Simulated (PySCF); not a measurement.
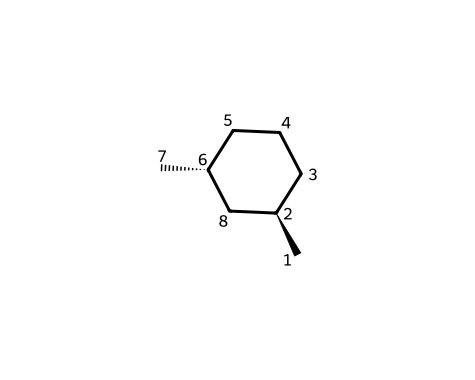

A structural formula, with wedges where it has stereocentres; small numbers name the atoms. The configuration is that of a computed structure (PBE0-D3(BJ)/def2-SVP).

What are the Cahn–Ingold–Prelog descriptors?

C2: R; C6: R.

Give a SMILES with the stereochemistry.

C[C@@H]1CCC[C@@H](C)C1

Run time: the PBE0-D3(BJ)/def2-SVP geometry optimisation behind this (24 atoms in its input) took 60 s of wall time on one thread (processor not recorded).
